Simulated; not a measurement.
**Geometry relaxation, with input and output: Fe₂Ge (part 1 of 2)**

System: Fe₂Ge (P4₂/mnm, 6 atoms in the cell).
Method: DFT PBE, scalar-relativistic, plane waves, PAW, spin-polarised.

The structure was made by swapping elements on the sites of another compound; it need not be a known phase. It belongs to a series of runs on one base structure; here: rutile type (P4_2/mnm, No. 136). Figures and captions count atoms from 1; the log counts them from 0 in places.

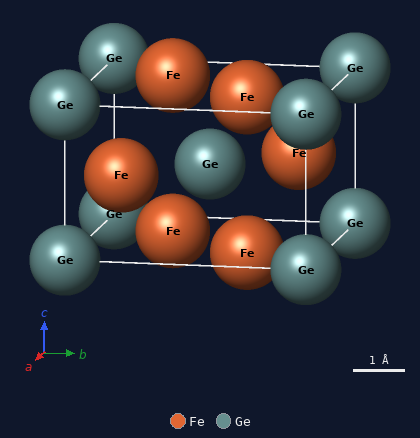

*The input geometry (spheres-only view of the cell of the calculation, seen slightly off an axis).*

**Input**
```yaml
crystal:
  lattice:
    - [4.9148059488, 0.0, 0.0]
    - [0.0, 4.9148059488, 0.0]
    - [0.0, 0.0, 3.1656314329]
  atoms:
    - { symbol: Fe, position: [0.306, 0.306, 0.0], spin: 1.92 }
    - { symbol: Fe, position: [0.194, 0.806, 0.5], spin: 1.92 }
    - { symbol: Fe, position: [0.694, 0.694, 0.0], spin: 1.92 }
    - { symbol: Fe, position: [0.806, 0.194, 0.5], spin: 1.92 }
    - { symbol: Ge, position: [0.0, 0.0, 0.0] }
    - { symbol: Ge, position: [0.5, 0.5, 0.5] }
basis:
  ecutwfc: 420
kpoints:
  mp_grid: { grid: [4, 4, 6] }
hamiltonian:
  xc: pbe
scf:
  occupations: { method: gaussian, width: 0.1 }
  lower_state_search: "off"
output:
  forces: true
  stress: true
  eigenvalues: true
  populations: true
magnetization:
  spin_polarized: true
relax:
  adjacent_minimum: "off"
  f_tol: 0.04
  max_steps: 70
  cell: { stress_tol: 0.4 }
```

Hardware: 1 thread of Arm Neoverse V1, 112 GiB of memory available, shared host.

Command:
```bash
dft run input.yaml --threads 1 --pin off --max-ram 2560MiB --backend cpu --events-out ev --progress --plain --runs-dir out
```

**The program's output**
```
Engine: dft, aarch64-unknown-linux-gnu
Pseudopotentials: kind: paw
Pseudopotential: Fe, paw, valence charge 16, recommended cutoff 420 eV (normal), Fe.paw
Pseudopotential: Ge, paw, valence charge 14, recommended cutoff 420 eV (normal), Ge.paw
Functional definition: PBE
  parameter kappa = 0.804
  parameter beta = 0.06672455060314922
  exchange = pbe_x(kappa = kappa, mu = beta*pi^2/3)
  correlation = pbe_c(beta = beta)
Crystal: 6 atoms, lattice volume = 76.467 Å³
Basis set: ecut = 420 eV, 1503 PW (Γ), exchange–correlation on 72×72×48 points (8 copies of the dense FFT grid, shifted against one another)
Bands: 60, of which v1, the nominal top of the filled ones, is band 46 counted from 1 (45 counted from 0)
Symmetry: 16 space group operations
Space group: P42/mnm (ITA 136), of the structure as read, at distance tolerance 4.2e-5 Å
Magnetic group: BNS 136.495 (UNI 1155), of the structure as read, at distance tolerance 4.2e-5 Å
k-points: 24 of 96
Non-local potential: Fe, projectors of the file, l = 0: 3, l = 1: 2, l = 2: 3, l = 3: 1
Non-local potential: Ge, projectors of the file, l = 0: 2, l = 1: 2, l = 2: 3, l = 3: 1
PAW form: soft (Blöchl's): semilocal exchange-correlation on the pseudo side does not see the compensation charge
PAW one-centre angular grid: Fe, 590 points (default); XC on 64 Gauss nodes
PAW one-centre angular grid: Ge, 590 points (default); XC on 64 Gauss nodes
Initial density: superposition of atomic densities (chi_scale 0.1, normalization cell)
Starting moments: Σ|m| = 7.68 μB on 4 of 6 sites
Initial wavefunctions: pseudopotential atomic-orbital guess
Functional: x = pbe(κ = 0.804, μ = 0.2195149727645171), c = pbe(β = 0.06672455060314922)
iter 1 solved again at ethr=2.72e-3 eV; its pass at ethr=3.10e-3 eV (dr2=2.50e0 eV) is discarded
SCF iter   1: F=—  HF=-26504.219726 eV  |F-HF|=—  |Δ(HF+E_count)|=         —  Δρ=3.65e-2 (↑2.95e-2 ↓3.65e-2)  dr2=2.51e0  dr2_m=2.92e-1  M=6.831 μB ∫|m|=7.181 μB  β_m=1.00  ethr=2.72e-3  ⟨swp⟩=1.3  Hψ=12872  notcnv=0
preconditioner: auto → Kerker (q_TF=auto, 2.814 Å⁻¹)  [metal: Δε(μ)=0.008 eV  Ē_g=14.584 eV  σ=0.100 eV  W_gap=0.05  n_scr=30 (ndim 8)  ℏωp=32.9 eV  f_vac=0.000  D(μ)=9.61/eV (n_scr^D=144)]
spin=Collinear: Kerker preconditioning applied to the charge; magnetization (m = ρ↑ − ρ↓) channel mixes plain (no charge-response kernel on spin).
SCF iter   2: F=—  HF=-26504.038497 eV  |F-HF|=—  |Δ(HF+E_count)|=   1.81e-1  Δρ=2.09e-2 (↑1.88e-2 ↓2.09e-2)  dr2=1.14e0  dr2_m=4.23e-2  M=6.983 μB ∫|m|=7.563 μB  β_m=1.00  ethr=2.72e-3  ⟨swp⟩=2.5  Hψ=4301  notcnv=0
SCF iter   3: F=—  HF=-26503.863864 eV  |F-HF|=—  |Δ(HF+E_count)|=   1.75e-1  Δρ=1.30e-2 (↑1.27e-2 ↓1.30e-2)  dr2=6.08e-1  dr2_m=5.42e-3  M=7.055 μB ∫|m|=7.695 μB  β_m=1.00  ethr=1.24e-3  ⟨swp⟩=2.0  Hψ=3538  notcnv=0  defer=190
SCF iter   4: F=—  HF=-26503.713791 eV  |F-HF|=—  |Δ(HF+E_count)|=   1.50e-1  Δρ=6.05e-3 (↑4.65e-3 ↓6.05e-3)  dr2=4.51e-2  dr2_m=2.69e-3  M=7.055 μB ∫|m|=7.744 μB  β_m=1.00  ethr=6.61e-4  ⟨swp⟩=2.0  Hψ=4104  notcnv=0  defer=264
SCF iter   5: F=—  HF=-26503.744040 eV  |F-HF|=—  |Δ(HF+E_count)|=   3.02e-2  Δρ=3.69e-3 (↑3.69e-3 ↓2.73e-3)  dr2=2.24e-2  dr2_m=6.75e-4  M=7.071 μB ∫|m|=7.776 μB  β_m=1.00  ethr=4.90e-5  ⟨swp⟩=1.1  Hψ=3074  notcnv=0  defer=266
SCF iter   6: F=—  HF=-26503.754527 eV  |F-HF|=—  |Δ(HF+E_count)|=   1.05e-2  Δρ=1.88e-3 (↑1.19e-3 ↓1.88e-3)  dr2=2.12e-3  dr2_m=2.93e-4  M=7.085 μB ∫|m|=7.798 μB  β_m=1.00  ethr=2.43e-5  ⟨swp⟩=2.2  Hψ=4027  notcnv=0  defer=266
SCF iter   7: F=—  HF=-26503.764297 eV  |F-HF|=—  |Δ(HF+E_count)|=   9.77e-3  Δρ=7.01e-4 (↑5.23e-4 ↓7.01e-4)  dr2=4.57e-4  dr2_m=6.84e-5  M=7.092 μB ∫|m|=7.810 μB  β_m=0.30  ethr=2.30e-6  ⟨swp⟩=2.0  Hψ=4412  notcnv=0  defer=266
Mixer restart at iter 7: flushing history
spin-set hold released at iteration 7 (site moments contracting): the magnetisation degrees of freedom join the quasi-Newton model from the next iteration; the mixer history was flushed
SCF iter   8: F=—  HF=-26503.770723 eV  |F-HF|=—  |Δ(HF+E_count)|=   6.43e-3  Δρ=7.35e-4 (↑4.82e-4 ↓7.35e-4)  dr2=2.92e-4  dr2_m=1.37e-4  M=7.098 μB ∫|m|=7.819 μB  β_m=0.65  ethr=4.97e-7  ⟨swp⟩=2.0  Hψ=4522  notcnv=0  defer=266
SCF iter   9: F=—  HF=-26503.777753 eV  |F-HF|=—  |Δ(HF+E_count)|=   7.03e-3  Δρ=6.98e-4 (↑2.28e-4 ↓6.98e-4)  dr2=1.53e-4  dr2_m=1.35e-4  M=7.117 μB ∫|m|=7.850 μB  β_m=0.82  ethr=3.17e-7  ⟨swp⟩=2.1  Hψ=4883  notcnv=0  defer=266
SCF iter  10: F=—  HF=-26503.777835 eV  |F-HF|=—  |Δ(HF+E_count)|=   8.24e-5  Δρ=5.44e-4 (↑5.44e-4 ↓2.77e-4)  dr2=2.96e-4  dr2_m=2.37e-5  M=7.118 μB ∫|m|=7.854 μB  β_m=0.75  ethr=1.66e-7  ⟨swp⟩=2.0  Hψ=4761  notcnv=0  defer=266
SCF iter  11: F=—  HF=-26503.777792 eV  |F-HF|=—  |Δ(HF+E_count)|=   4.31e-5  Δρ=8.13e-5 (↑3.87e-5 ↓8.13e-5)  dr2=4.70e-6  dr2_m=1.45e-6  M=7.121 μB ∫|m|=7.857 μB  β_m=0.78  ethr=1.66e-7  ⟨swp⟩=2.0  Hψ=4512  notcnv=0  defer=266
SCF iter  12: F=—  HF=-26503.777799 eV  |F-HF|=—  |Δ(HF+E_count)|=   6.73e-6  Δρ=3.23e-5 (↑2.09e-5 ↓3.23e-5)  dr2=1.09e-6  dr2_m=1.93e-7  M=7.121 μB ∫|m|=7.858 μB  β_m=0.75  ethr=5.11e-9  ⟨swp⟩=2.0  Hψ=4062  notcnv=0  defer=266
SCF iter  13: F=—  HF=-26503.777798 eV  |F-HF|=—  |Δ(HF+E_count)|=   3.60e-7  Δρ=1.53e-5 (↑8.25e-6 ↓1.53e-5)  dr2=2.75e-7  dr2_m=4.37e-8  M=7.122 μB ∫|m|=7.858 μB  β_m=0.87  ethr=1.18e-9  ⟨swp⟩=2.1  Hψ=3858  notcnv=0  defer=266
SCF iter  14: F=-26503.777798 eV  HF=-26503.777798 eV  |F-HF|=3.13e-8  |Δ(HF+E_count)|=   3.34e-8  Δρ=4.57e-6 (↑4.57e-6 ↓4.05e-6)  dr2=4.60e-8  dr2_m=1.44e-9  M=7.122 μB ∫|m|=7.858 μB  ethr=1.09e-10  ⟨swp⟩=9.5  Hψ=11368  notcnv=0
SCF 1 converged in 14 iterations: F = -26503.777798 eV  dr2 = 4.60e-8
  greatest PAW one-centre occupation: 1.003 electrons in one spin orbital (limit 2), on the Fe atom at site 3 (counted from 0), in its partial waves of l = 1
relax step   1: F+E_penalty+E_count = -26503.77779825 eV  Δ(F+E_penalty+E_count) = +0.000e0 eV  max|allowed force component| = 1.444e0 eV/Å  Δτ_max = 0.0000 Å  P = +51.776 GPa  Ω = 76.467 Å³  (14 SCF iters, dr2 threshold 1.00e-7 eV, accepted)
Crystal: 6 atoms, lattice volume = 85.751 Å³
Basis set: ecut = 420 eV, 1683 PW (Γ), exchange–correlation on 72×72×48 points (8 copies of the dense FFT grid, shifted against one another)
Initial density: handed on by an earlier stage of this run
Starting moments: Σ|m| = 7.68 μB on 4 of 6 sites; this step starts from the density that it was given
Initial wavefunctions: those handed on with the density
iter 1 solved again at ethr=1.11e-4 eV; its pass at ethr=3.10e-3 eV (dr2=1.02e-1 eV) is discarded
SCF iter   1: F=—  HF=-26505.998257 eV  |F-HF|=—  |Δ(HF+E_count)|=         —  Δρ=1.13e-2 (↑1.13e-2 ↓6.82e-3)  dr2=1.03e-1  dr2_m=4.40e-2  M=7.399 μB ∫|m|=8.318 μB  β_m=0.30  ethr=1.11e-4  ⟨swp⟩=1.9  Hψ=14652  notcnv=0
preconditioner: auto → Kerker (q_TF=auto, 2.760 Å⁻¹)  [metal: Δε(μ)=0.034 eV  Ē_g=14.051 eV  σ=0.100 eV  W_gap=0.18  n_scr=30 (ndim 8)  ℏωp=31.1 eV  f_vac=0.000  D(μ)=6.41/eV (n_scr^D=66)]
spin=Collinear: Kerker preconditioning applied to the charge; magnetization (m = ρ↑ − ρ↓) channel mixes plain (no charge-response kernel on spin).
SCF iter   2: F=—  HF=-26505.992121 eV  |F-HF|=—  |Δ(HF+E_count)|=   6.14e-3  Δρ=7.04e-3 (↑7.04e-3 ↓6.88e-3)  dr2=4.99e-2  dr2_m=2.98e-2  M=7.447 μB ∫|m|=8.363 μB  β_m=0.63  ethr=1.11e-4  ⟨swp⟩=1.5  Hψ=3054  notcnv=0
SCF iter   3: F=—  HF=-26505.996101 eV  |F-HF|=—  |Δ(HF+E_count)|=   3.98e-3  Δρ=6.13e-3 (↑6.13e-3 ↓2.19e-3)  dr2=3.78e-2  dr2_m=5.27e-3  M=7.503 μB ∫|m|=8.431 μB  β_m=0.62  ethr=5.43e-5  ⟨swp⟩=2.0  Hψ=4471  notcnv=0
SCF iter   4: F=—  HF=-26505.988983 eV  |F-HF|=—  |Δ(HF+E_count)|=   7.12e-3  Δρ=1.60e-3 (↑7.67e-4 ↓1.60e-3)  dr2=3.66e-3  dr2_m=4.34e-4  M=7.580 μB ∫|m|=8.514 μB  β_m=0.77  ethr=4.11e-5  ⟨swp⟩=2.1  Hψ=4381  notcnv=0
SCF iter   5: F=—  HF=-26505.988848 eV  |F-HF|=—  |Δ(HF+E_count)|=   1.35e-4  Δρ=4.58e-4 (↑3.92e-4 ↓4.58e-4)  dr2=2.66e-4  dr2_m=5.02e-5  M=7.587 μB ∫|m|=8.527 μB  β_m=0.77  ethr=3.98e-6  ⟨swp⟩=2.4  Hψ=4112  notcnv=0  defer=1
SCF iter   6: F=—  HF=-26505.988881 eV  |F-HF|=—  |Δ(HF+E_count)|=   3.37e-5  Δρ=3.35e-4 (↑3.35e-4 ↓3.02e-4)  dr2=2.30e-4  dr2_m=9.28e-6  M=7.592 μB ∫|m|=8.533 μB  β_m=0.88  ethr=2.89e-7  ⟨swp⟩=2.0  Hψ=4213  notcnv=0  defer=1
SCF iter   7: F=—  HF=-26505.988871 eV  |F-HF|=—  |Δ(HF+E_count)|=   1.06e-5  Δρ=6.33e-5 (↑5.97e-5 ↓6.33e-5)  dr2=6.12e-6  dr2_m=3.52e-7  M=7.599 μB ∫|m|=8.539 μB  β_m=0.83  ethr=2.50e-7  ⟨swp⟩=2.2  Hψ=4098  notcnv=0  defer=1
SCF iter   8: F=—  HF=-26505.988871 eV  |F-HF|=—  |Δ(HF+E_count)|=   6.42e-7  Δρ=4.74e-5 (↑3.92e-5 ↓4.74e-5)  dr2=3.75e-6  dr2_m=2.32e-7  M=7.600 μB ∫|m|=8.540 μB  β_m=0.91  ethr=6.65e-9  ⟨swp⟩=2.0  Hψ=5045  notcnv=0  defer=1
SCF iter   9: F=—  HF=-26505.988872 eV  |F-HF|=—  |Δ(HF+E_count)|=   5.17e-7  Δρ=2.70e-5 (↑1.82e-5 ↓2.70e-5)  dr2=1.15e-6  dr2_m=4.38e-8  M=7.600 μB ∫|m|=8.540 μB  β_m=0.96  ethr=4.07e-9  ⟨swp⟩=1.2  Hψ=2877  notcnv=0  defer=1
SCF iter  10: F=-26505.988872 eV  HF=-26505.988872 eV  |F-HF|=4.63e-9  |Δ(HF+E_count)|=   5.92e-8  Δρ=3.51e-6 (↑2.69e-6 ↓3.51e-6)  dr2=1.90e-8  dr2_m=1.92e-9  M=7.600 μB ∫|m|=8.540 μB  ethr=6.52e-10  ⟨swp⟩=5.2  Hψ=9617  notcnv=0
SCF 2 converged in 10 iterations: F = -26505.988872 eV  dr2 = 1.90e-8
  greatest PAW one-centre occupation: 1.003 electrons in one spin orbital (limit 2), on the Fe atom at site 2 (counted from 0), in its partial waves of l = 1
relax step   2: F+E_penalty+E_count = -26505.98887193 eV  Δ(F+E_penalty+E_count) = -2.211e0 eV  max|allowed force component| = 3.292e-1 eV/Å  Δτ_max = 0.0203 Å  P = +21.959 GPa  Ω = 85.751 Å³  energy of the carried Pulay correction = -6.524e-3 eV  (10 SCF iters, dr2 threshold 6.00e-7 eV, accepted)
[... from here on the SCF iterations and repeated set-up lines of each step are left out, up to the last step ...]
SCF 3 converged in 10 iterations: F = -26506.734926 eV  dr2 = 8.59e-9
relax step   3: F+E_penalty+E_count = -26506.73492556 eV  Δ(F+E_penalty+E_count) = -7.461e-1 eV  max|allowed force component| = 3.578e-2 eV/Å  Δτ_max = 0.0111 Å  P = +6.974 GPa  Ω = 93.824 Å³  energy of the carried Pulay correction = -1.162e-2 eV  (10 SCF iters, dr2 threshold 6.00e-7 eV, accepted)
SCF 4 converged in 11 iterations: F = -26506.884220 eV  dr2 = 7.31e-10
relax step   4: F+E_penalty+E_count = -26506.88421973 eV  Δ(F+E_penalty+E_count) = -1.493e-1 eV  max|allowed force component| = 9.532e-2 eV/Å  Δτ_max = 0.0279 Å  P = -0.593 GPa  Ω = 98.298 Å³  energy of the carried Pulay correction = -1.425e-2 eV  (11 SCF iters, dr2 threshold 6.00e-7 eV, accepted)
SCF 5 converged in 9 iterations: F = -26506.945360 eV  dr2 = 9.42e-8
relax step   5: F+E_penalty+E_count = -26506.94536027 eV  Δ(F+E_penalty+E_count) = -6.114e-2 eV  max|allowed force component| = 2.128e-1 eV/Å  Δτ_max = 0.0324 Å  P = -1.497 GPa  Ω = 98.429 Å³  energy of the carried Pulay correction = -1.432e-2 eV  (9 SCF iters, dr2 threshold 6.00e-7 eV, accepted)
SCF 6 converged in 8 iterations: F = -26506.990610 eV  dr2 = 2.84e-8
relax step   6: F+E_penalty+E_count = -26506.99060983 eV  Δ(F+E_penalty+E_count) = -4.525e-2 eV  max|allowed force component| = 1.920e-1 eV/Å  Δτ_max = 0.0346 Å  P = -3.132 GPa  Ω = 98.279 Å³  energy of the carried Pulay correction = -1.424e-2 eV  (8 SCF iters, dr2 threshold 6.00e-7 eV, accepted)
SCF 7 converged in 8 iterations: F = -26507.020447 eV  dr2 = 2.09e-7
relax step   7: F+E_penalty+E_count = -26507.02044733 eV  Δ(F+E_penalty+E_count) = -2.984e-2 eV  max|allowed force component| = 2.739e-2 eV/Å  Δτ_max = 0.0245 Å  P = -0.953 GPa  Ω = 96.308 Å³  energy of the carried Pulay correction = -1.310e-2 eV  (8 SCF iters, dr2 threshold 6.00e-7 eV, accepted)
SCF 8 converged in 6 iterations: F = -26507.023339 eV  dr2 = 3.42e-7
relax step   8: F+E_penalty+E_count = -26507.02333930 eV  Δ(F+E_penalty+E_count) = -2.892e-3 eV  max|allowed force component| = 2.142e-4 eV/Å  Δτ_max = 0.0022 Å  P = +0.130 GPa  Ω = 95.869 Å³  energy of the carried Pulay correction = -1.284e-2 eV  (6 SCF iters, dr2 threshold 6.00e-7 eV, accepted)
SCF 9 converged in 9 iterations: F = -26507.356086 eV  dr2 = 8.84e-10
relax step   9: F+E_penalty+E_count = -26507.35608571 eV  Δ(F+E_penalty+E_count) = -3.327e-1 eV  max|allowed force component| = 2.096e-2 eV/Å  Δτ_max = 0.0000 Å  P = +5.157 GPa  Ω = 95.869 Å³  stress off target by 1.19e1 GPa  SCF on the basis re-selected at this cell (its energy is not comparable with the rows above)  (9 SCF iters)
SCF 10 converged in 9 iterations: F = -26507.598277 eV  dr2 = 3.49e-8
relax step  10: F+E_penalty+E_count = -26507.59827711 eV  Δ(F+E_penalty+E_count) = -2.422e-1 eV  max|allowed force component| = 1.096e-1 eV/Å  Δτ_max = 0.0319 Å  P = +3.634 GPa  Ω = 97.686 Å³  energy of the carried Pulay correction = -7.500e-4 eV  (9 SCF iters, dr2 threshold 6.00e-7 eV, accepted)
SCF 11 converged in 9 iterations: F = -26507.744173 eV  dr2 = 7.59e-8
relax step  11: F+E_penalty+E_count = -26507.74417289 eV  Δ(F+E_penalty+E_count) = -1.459e-1 eV  max|allowed force component| = 4.000e-2 eV/Å  Δτ_max = 0.0379 Å  P = +1.100 GPa  Ω = 100.027 Å³  energy of the carried Pulay correction = -2.096e-3 eV  (9 SCF iters, dr2 threshold 6.00e-7 eV, accepted)
SCF 12 converged in 7 iterations: F = -26507.753672 eV  dr2 = 1.06e-7
relax step  12: F+E_penalty+E_count = -26507.75367189 eV  Δ(F+E_penalty+E_count) = -9.499e-3 eV  max|allowed force component| = 4.591e-2 eV/Å  Δτ_max = 0.0071 Å  P = +0.008 GPa  Ω = 100.989 Å³  energy of the carried Pulay correction = -2.800e-3 eV  (7 SCF iters, dr2 threshold 6.00e-7 eV, accepted)
SCF 13 converged in 7 iterations: F = -26507.754410 eV  dr2 = 7.11e-9
relax step  13: F+E_penalty+E_count = -26507.75441038 eV  Δ(F+E_penalty+E_count) = -7.385e-4 eV  max|allowed force component| = 9.355e-3 eV/Å  Δτ_max = 0.0049 Å  P = -0.015 GPa  Ω = 100.956 Å³  energy of the carried Pulay correction = -2.776e-3 eV  (7 SCF iters, dr2 threshold 1.32e-7 eV, accepted)
SCF 14 converged in 8 iterations: F = -26507.766756 eV  dr2 = 2.24e-9
relax step  14: F+E_penalty+E_count = -26507.76675629 eV  Δ(F+E_penalty+E_count) = -1.235e-2 eV  max|allowed force component| = 1.103e-2 eV/Å  Δτ_max = 0.0000 Å  P = +0.189 GPa  Ω = 100.956 Å³  stress off target by 6.34e-1 GPa  SCF on the basis re-selected at this cell (its energy is not comparable with the rows above)  (8 SCF iters)
SCF 15 converged in 5 iterations: F = -26507.767549 eV  dr2 = 4.04e-7
relax step  15: F+E_penalty+E_count = -26507.76754869 eV  Δ(F+E_penalty+E_count) = -7.924e-4 eV  max|allowed force component| = 3.435e-4 eV/Å  Δτ_max = 0.0024 Å  P = +0.025 GPa  Ω = 101.158 Å³  energy of the carried Pulay correction = -6.966e-5 eV  (5 SCF iters, dr2 threshold 6.00e-7 eV, accepted)
iter 1 solved again at ethr=1.31e-7 eV; its pass at ethr=3.10e-3 eV (dr2=1.21e-4 eV) is discarded
SCF iter   1: F=—  HF=-26507.766684 eV  |F-HF|=—  |Δ(HF+E_count)|=         —  Δρ=2.18e-4 (↑2.18e-4 ↓1.73e-4)  dr2=3.35e-6  dr2_m=8.71e-7  M=10.033 μB ∫|m|=11.025 μB  β_m=0.30  ethr=1.31e-7  ⟨swp⟩=3.0  Hψ=16101  notcnv=0
preconditioner: auto → Kerker (q_TF=auto, 2.685 Å⁻¹)  [metal: Δε(μ)=0.021 eV  Ē_g=13.333 eV  σ=0.100 eV  W_gap=0.12  n_scr=30 (ndim 8)  ℏωp=28.6 eV  f_vac=0.000  D(μ)=6.37/eV (n_scr^D=72)]
spin=Collinear: Kerker preconditioning applied to the charge; magnetization (m = ρ↑ − ρ↓) channel mixes plain (no charge-response kernel on spin).
SCF iter   2: F=—  HF=-26507.767173 eV  |F-HF|=—  |Δ(HF+E_count)|=   4.88e-4  Δρ=1.53e-4 (↑1.53e-4 ↓1.21e-4)  dr2=1.60e-6  dr2_m=4.24e-7  M=10.033 μB ∫|m|=11.025 μB  β_m=0.61  ethr=3.64e-9  ⟨swp⟩=1.0  Hψ=2881  notcnv=0
SCF iter   3: F=—  HF=-26507.767643 eV  |F-HF|=—  |Δ(HF+E_count)|=   4.71e-4  Δρ=2.11e-5 (↑1.97e-5 ↓2.11e-5)  dr2=5.90e-7  dr2_m=1.33e-8  M=10.033 μB ∫|m|=11.026 μB  β_m=0.49  ethr=1.74e-9  ⟨swp⟩=2.1  Hψ=3343  notcnv=0
SCF iter   4: F=—  HF=-26507.767648 eV  |F-HF|=—  |Δ(HF+E_count)|=   5.17e-6  Δρ=2.54e-6 (↑2.54e-6 ↓2.08e-6)  dr2=1.32e-8  dr2_m=6.57e-10  M=10.033 μB ∫|m|=11.025 μB  β_m=0.56  ethr=6.41e-10  ⟨swp⟩=2.0  Hψ=3696  notcnv=0
SCF iter   5: F=-26507.767627 eV  HF=-26507.767627 eV  |F-HF|=3.69e-9  |Δ(HF+E_count)|=   2.15e-5  Δρ=1.10e-6 (↑8.34e-7 ↓1.10e-6)  dr2=2.11e-9  dr2_m=3.75e-10  M=10.033 μB ∫|m|=11.025 μB  ethr=4.17e-12  ⟨swp⟩=4.4  Hψ=8612  notcnv=0
SCF 16 converged in 5 iterations: F = -26507.767627 eV  dr2 = 2.11e-9
relax step  16: F+E_penalty+E_count = -26507.76762694 eV  Δ(F+E_penalty+E_count) = -7.824e-5 eV  max|allowed force component| = 2.167e-4 eV/Å  Δτ_max = 0.0000 Å  P = +0.024 GPa  Ω = 101.158 Å³  stress off target by 4.44e-2 GPa  SCF on the basis re-selected at this cell (its energy is not comparable with the rows above)  (5 SCF iters)
```

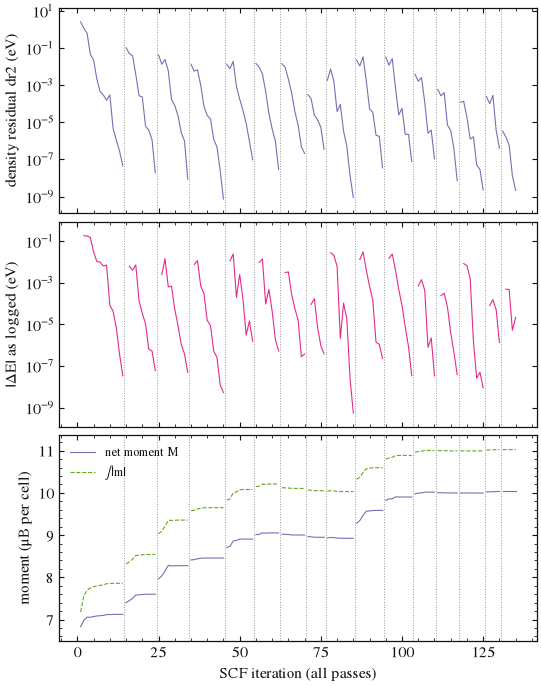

*Convergence of the self-consistent field: density residual dr2, size of the energy change and magnetic moment against the SCF iteration. The dotted lines part the SCF passes of the relaxation: geometry steps, rejected trials and re-solves on a re-selected basis.*

The 16 passes take 5 to 14 iterations each, 135 in all. The net moment goes from 6.8 to 10.0 μB per cell.

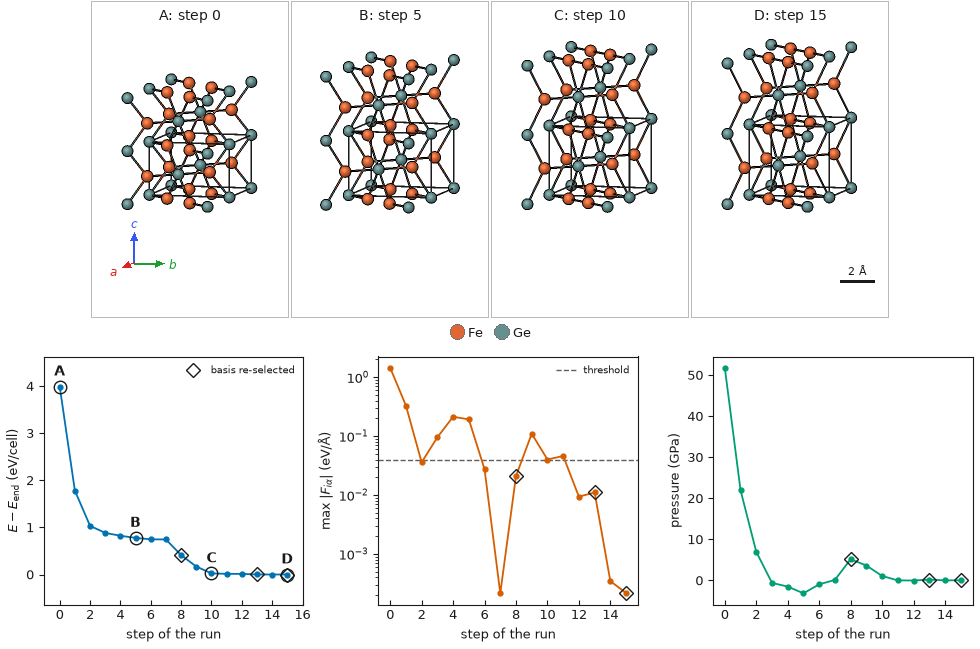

*Frames of the relaxation (ball-and-stick view of the cell of the calculation, repeated 2 × 1 × 2, seen slightly off an axis) above the curves, on which the letters mark them (the first geometry is step 0 here and step 1 in the log).*

Cost: the PBE cell relaxation behind this (6 atoms in its input) needed 6.1 min of wall time on one thread of Arm Neoverse V1. The machine was shared, so the time is rough. The program was a development build.
